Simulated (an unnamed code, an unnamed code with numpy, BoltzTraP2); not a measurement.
## InGaP2 (invented, CuAu-ordered zincblende type): electron mobility, acoustic against temperature, fitted and tested on a withheld row

System: InGaP2 (invented, CuAu-ordered zincblende type), 1 Ga, 1 In and 2 P in the cell, space group P-4m2. Cell as run: a = 4.042, b = 4.042, c = 5.766 Å, angles 90.0, 90.0, 90.0°, 4 atoms. From the study “InGaP2 (invented, CuAu-ordered zincblende type): polar coupling, polarons and model mobilities”.

Method: DFT PBE, scalar-relativistic, plane waves, PAW (unnamed code). Settings shared by all rows: cutoff 420 eV. The relaxation-time mobilities include in-scattering, computed again from the inputs after a first pass without it. The continuum model cannot tell whether a carrier traps itself on a few atoms, as holes do in many halides and oxides. Two models stand side by side: the polaron model dresses the carrier and counts polar modes alone, while the relaxation-time model keeps the bare mass and adds acoustic and impurity scattering, so their mobilities need not agree. Hellwarth's formula also reads low where kT is well under the phonon energy, by about 3kT/2ħω. These are closed-form models on parabolic, isotropic bands, good for trends.

Models at n = N_ionised = 1e16 cm^-3; no intervalley or optical deformation scattering.

Computed values, one withheld:

```
temperature (K)  electron mobility, acoustic (cm²/Vs)
            100                                573000
            150                                315000
            200                                205000
            300                                112000
            400                                 72800
            500                                     ?
            700                                 31500
```

**Question.** Fit the rows given and predict the electron mobility, acoustic at temperature = 500 K.

**Law.** Phonon-limited mobilities often follow a power of the temperature over a limited range, a straight line of ln μ against ln T. Only rows from 200 K up are used. In symbols, ln μ = c0 + c1 ln T, with electron mobility, acoustic in cm²/Vs.

**Fit.** Least squares on 4 rows: the means are 5.88617 for ln T and 11.3526 for ln μ; the sums about the means are Sxx = 0.832076 and Sxy = -1.24427. So c1 = Sxy/Sxx = -1.4954 and c0 = 11.3526 − c1 × 5.88617 = 20.155.

```
temperature (K)    ln T     ln μ  computed       fit  computed − fit
            200  5.2983  12.2308    205000  205237.3          -237.3
            300  5.7038  11.6263    112000  111919.8            80.2
            400  5.9915  11.1955     72800   72788.3            11.7
            700  6.5511  10.3577     31500   31523.4           -23.4
```

The exponent is c1 = -1.5, so μ goes as T^-1.5 over this range. This recovers the T^(−3/2) law that the deformation-potential formula has built in.

**Prediction.** At temperature = 500 K, ln T = 6.2146, the fit gives ln μ = 10.8617, so the law predicts 52140.0 cm²/Vs. The computed value is 52100 cm²/Vs, 40.0 below the prediction (0.1 % of it). The row lies between fitted rows, so this is an interpolation.

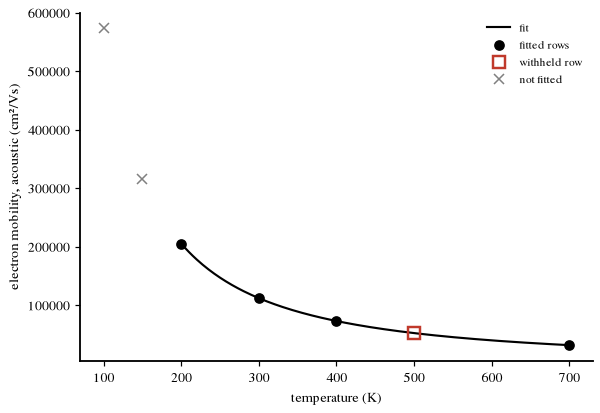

The rows, the fitted law and the withheld row.

Wall times in the study that this comes from, which may hold more runs than are used here (PBE, InGaP2, 4 atoms), all on 2 threads of Arm Neoverse V2, shared host:

| program | run | k-mesh | cutoff | dense mesh | runs | wall time |
| --- | --- | --- | --- | --- | --- | --- |
| unnamed code | SCF | 4×4×4 | 420 eV | – | 1 | 1.8 s |
| unnamed code | cell relaxation | 6×6×4 | 420 eV | – | 1 | 13 s |
| unnamed code | cell relaxation | 8×8×6 | 420 eV | – | 2 | 16 to 27 s each |
| unnamed code | SCF, dense-mesh levels and bands, from a saved state | 8×8×6 | 420 eV | 14×14×10 | 1 | 31 s |
| unnamed code | SCF and states at listed k-points, from a saved state | 8×8×6 | 420 eV | – | 3 | 8.7 to 28 s each |
| BoltzTraP2 | BoltzTraP2 interpolation and integration | – | – | 14×14×10 | 1 | 4.7 s |
| unnamed code | relaxation of atoms and states at listed k-points | 6×6×4 | 420 eV | – | 6 | 8 to 26 s each |
| unnamed code | SCF | 6×6×4 | 420 eV | – | 1 | 6.6 s |
| unnamed code | DFPT phonons | 8×8×6 | 420 eV | – | 1 | 4.8 min |

[Launcher and loader lines and one remark on files are left out of these logs.]

[Logs are printed without paths, hosts, clocks, repeated set-up lines and the standing remarks that a program may print on its own settings, such as how far it seeks lower states.]

[Hosts, paths, dates, database ids (printed as entryN), source tags and the programs' standing remarks are cut or masked in the printed files.]
